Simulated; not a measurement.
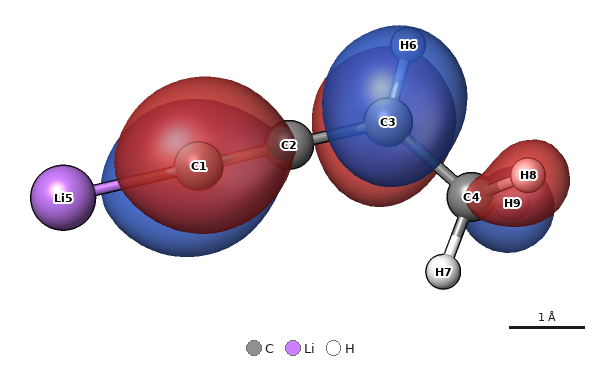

Figure. C4H4Li (SMILES [Li][C]=C=CC) (doublet). One frontier orbital at ±0.1 Å⁻³ᐟ² (red and blue are the two phases), seen at an oblique angle.

Geometry: PBE0-D3(BJ)/def2-SVP.

The calculation used isolated molecule in a Gaussian basis; Kohn-Sham density functional theory, functional PBE0.

```xyz
9

C    -0.0530   -2.6360   -1.0214
C     0.0379   -1.3810   -0.9922
C     0.1277   -0.0144   -0.9661
C    -0.8657    0.9062   -1.5979
Li   -0.1841   -4.5091   -1.0611
H     0.9806    0.4434   -0.4482
H    -1.6697    0.3444   -2.0937
H    -0.3911    1.5611   -2.3512
H    -1.3284    1.5783   -0.8524
```

Which orbital is it: HOMO (α) or LUMO (α)?

Answer. The HOMO (α), at −4.36 eV. Its weight (Hirshfeld) is mainly on C1 (about 35 %), C3 (about 35 %) and C2 (about 10 %).

The run behind this (9 atoms in its input) needed 7.2 s of wall time on 2 threads of Intel Xeon at 2.7 GHz. The host was shared, so the time is rough. The program was a development build.
